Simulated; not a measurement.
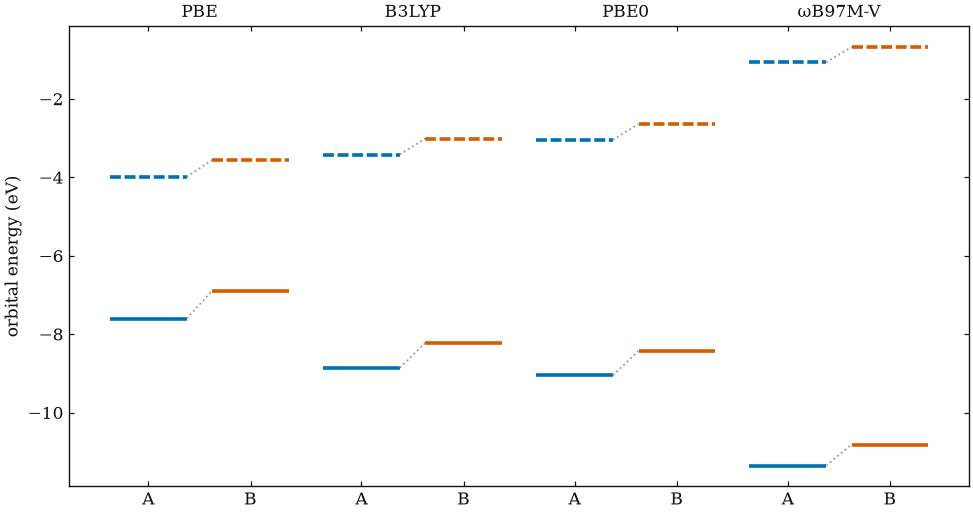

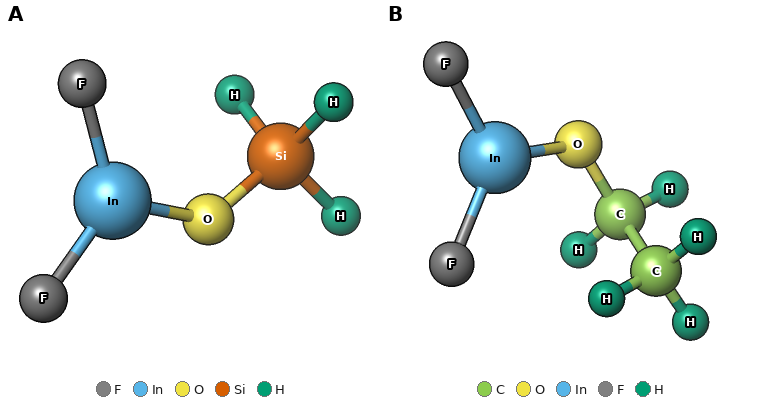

One change: A, InSiH₃OF₂ (SMILES [F][In]([F])[O][SiH3]), becomes B, C₂H₅F₂InO (SMILES CC[O][In]([F])[F]). SiH₃ on O is replaced by C₂H₅. HOMO (solid) and LUMO (dashed) computed in def2-TZVPP at PBE0-D4/def2-TZVP geometries, both minima by their frequencies, gas phase.

> What does the change do to HOMO and LUMO?

PBE: the HOMO rises by 0.71 eV, the LUMO rises by 0.43 eV, and the separation goes from 3.62 to 3.34 eV. B3LYP: the HOMO rises by 0.63 eV, the LUMO rises by 0.41 eV, and the separation goes from 5.44 to 5.21 eV. PBE0: the HOMO rises by 0.62 eV, the LUMO rises by 0.40 eV, and the separation goes from 6.01 to 5.79 eV. ωB97M-V: the HOMO rises by 0.54 eV, the LUMO rises by 0.39 eV, and the separation goes from 10.28 to 10.14 eV.

> Do the functionals agree on the effect?

They agree on the direction for both levels; the HOMO shift lies between 0.54 and 0.71 eV and the LUMO shift between 0.39 and 0.43 eV, while the separations themselves differ by up to 6.8 eV between functionals.

Caveats: core potentials past krypton; spin-orbit coupling is left out, and with In it can shift these values; one conformer of each flexible molecule.
